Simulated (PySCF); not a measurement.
**Excited-state calculation, with input and output: C4H5F2N**

The run: excited-state calculation of C4H5F2N. Method and program: TDDFT OPBE/def2-TZVP, vertical, gas phase, core orbitals frozen in the response (PySCF 2.14.0).

Some settings of this run were made unusual or wrong on purpose. The geometry comes from this level: GFN2-xTB.

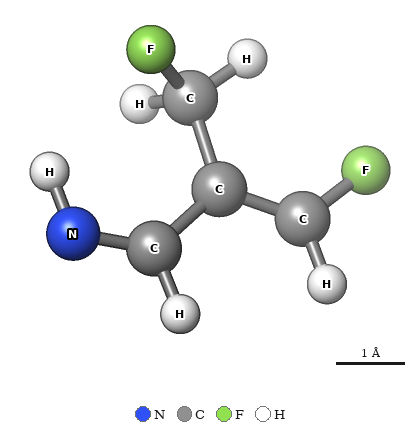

The input geometry (ball-and-stick view, seen at a tilt).

**Input file**
```
{"job": {"kind": "uv", "xc": "OPBE", "basis": "def2-TZVP", "nstates": 1, "ntriplets": 0, "tda": false, "scf": {"conv": 1e-15, "max_cycle": 83}}, "charge": 0, "multiplicity": 1}
N     -1.977290    -0.728446     0.800164
C     -0.878613    -1.054483     0.289539
C      0.238811    -0.191525    -0.128283
C      1.326480    -0.757082    -0.648736
F      2.379151    -0.052423    -1.072327
C      0.117170     1.303411     0.008338
F     -0.221935     1.661445     1.291204
H     -2.112104     0.265647     0.975494
H     -0.718550    -2.116089     0.118219
H      1.461730    -1.819714    -0.792223
H     -0.677210     1.687633    -0.645147
H      1.063557     1.800940    -0.222268
```

The first line tells a small driver script what to run in PySCF; the rest is the geometry in Å.

Hardware: 1 CPU thread, shared host.

Launch command:
```bash
OMP_NUM_THREADS=1 python <driver script> task.json out
```

**Log**
```
final grid: 105896 points
cycle   1  E = -409.6853185737  dE =  8.429e-01  |g| = 7.167e-01  |ddm| = 2.849e+00
cycle   2  E = -409.3231427156  dE =  3.622e-01  |g| = 1.469e+00  |ddm| = 2.669e+00
cycle   3  E = -409.7530573946  dE = -4.299e-01  |g| = 3.261e-01  |ddm| = 2.061e+00
cycle   4  E = -409.7793735522  dE = -2.632e-02  |g| = 1.135e-01  |ddm| = 3.953e-01
cycle   5  E = -409.7817917461  dE = -2.418e-03  |g| = 4.535e-02  |ddm| = 1.272e-01
cycle   6  E = -409.7822003237  dE = -4.086e-04  |g| = 8.398e-03  |ddm| = 4.456e-02
cycle   7  E = -409.7822103648  dE = -1.004e-05  |g| = 5.344e-03  |ddm| = 9.630e-03
cycle   8  E = -409.7822170219  dE = -6.657e-06  |g| = 1.140e-03  |ddm| = 4.647e-03
cycle   9  E = -409.7822173222  dE = -3.003e-07  |g| = 3.519e-04  |ddm| = 1.347e-03
cycle  10  E = -409.7822173483  dE = -2.611e-08  |g| = 8.786e-05  |ddm| = 3.617e-04
cycle  11  E = -409.7822173496  dE = -1.294e-09  |g| = 3.989e-05  |ddm| = 1.115e-04
cycle  12  E = -409.7822173499  dE = -2.884e-10  |g| = 8.896e-06  |ddm| = 3.681e-05
cycle  13  E = -409.7822173499  dE = -1.080e-11  |g| = 4.118e-06  |ddm| = 1.105e-05
cycle  14  E = -409.7822173499  dE = -3.865e-12  |g| = 1.065e-06  |ddm| = 4.351e-06
cycle  15  E = -409.7822173499  dE =  4.547e-13  |g| = 6.692e-07  |ddm| = 1.609e-06
cycle  16  E = -409.7822173499  dE = -2.274e-13  |g| = 1.552e-07  |ddm| = 7.654e-07
cycle  17  E = -409.7822173499  dE = -2.274e-13  |g| = 1.013e-07  |ddm| = 2.288e-07
cycle  18  E = -409.7822173499  dE =  6.821e-13  |g| = 2.569e-08  |ddm| = 1.199e-07
cycle  19  E = -409.7822173499  dE = -3.411e-13  |g| = 8.114e-09  |ddm| = 1.968e-08
cycle  20  E = -409.7822173499  dE = -5.684e-13  |g| = 5.120e-09  |ddm| = 4.138e-09
cycle  21  E = -409.7822173499  dE =  7.958e-13  |g| = 5.116e-09  |ddm| = 3.396e-09
cycle  22  E = -409.7822173499  dE =  3.411e-13  |g| = 5.003e-09  |ddm| = 3.676e-09
cycle  23  E = -409.7822173499  dE = -6.821e-13  |g| = 8.548e-09  |ddm| = 5.736e-09
cycle  24  E = -409.7822173499  dE = -2.274e-13  |g| = 7.027e-09  |ddm| = 8.173e-09
cycle  25  E = -409.7822173499  dE =  5.684e-13  |g| = 7.594e-09  |ddm| = 1.285e-08
cycle  26  E = -409.7822173499  dE =  5.684e-13  |g| = 1.265e-08  |ddm| = 1.134e-08
cycle  27  E = -409.7822173499  dE = -6.821e-13  |g| = 6.171e-09  |ddm| = 1.023e-08
cycle  28  E = -409.7822173499  dE = -5.684e-13  |g| = 3.101e-09  |ddm| = 3.624e-09
cycle  29  E = -409.7822173499  dE =  1.251e-12  |g| = 2.323e-09  |ddm| = 1.822e-09
cycle  30  E = -409.7822173499  dE = -4.547e-13  |g| = 2.254e-09  |ddm| = 1.138e-09
cycle  31  E = -409.7822173499  dE = -3.411e-13  |g| = 2.801e-09  |ddm| = 1.001e-09
cycle  32  E = -409.7822173499  dE =  1.023e-12  |g| = 4.336e-09  |ddm| = 1.861e-09
cycle  33  E = -409.7822173499  dE = -2.274e-13  |g| = 3.100e-09  |ddm| = 1.987e-09
cycle  34  E = -409.7822173499  dE = -4.547e-13  |g| = 2.723e-09  |ddm| = 2.228e-09
cycle  35  E = -409.7822173499  dE =  2.274e-13  |g| = 4.017e-09  |ddm| = 4.743e-09
cycle  36  E = -409.7822173499  dE = -4.547e-13  |g| = 3.743e-09  |ddm| = 1.514e-09
cycle  37  E = -409.7822173499  dE = -2.274e-13  |g| = 2.653e-09  |ddm| = 1.256e-09
cycle  38  E = -409.7822173499  dE =  0.000e+00  |g| = 1.560e-09  |ddm| = 1.247e-09
converged SCF energy = -409.7822173499

Static polarisability (au): isotropic 57.675, principal 36.597 55.778 80.650

Singlet excitations
state   eV       nm        f      main configurations
  1   4.0029    309.7   0.00106   H->L 0.99
```

**What the run reported**

| quantity | value |
| --- | --- |
| outcome | converged |
| total energy | −409.782217 hartree |
| HOMO | −6.02 eV |
| LUMO | −2.25 eV |
| dipole moment | 2.48 D |
| mean polarisability | 57.67 a.u. |
| lowest excitation | 4.00 eV |
| wall time | 95 s |
| peak memory | 0.7 GiB |

Some settings of this run were drawn to be unusual or wrong. It converged; results that depend on the unusual settings are not reference values.

Hardware: one thread of Intel Xeon Platinum 8488C. The machine was shared with other jobs.
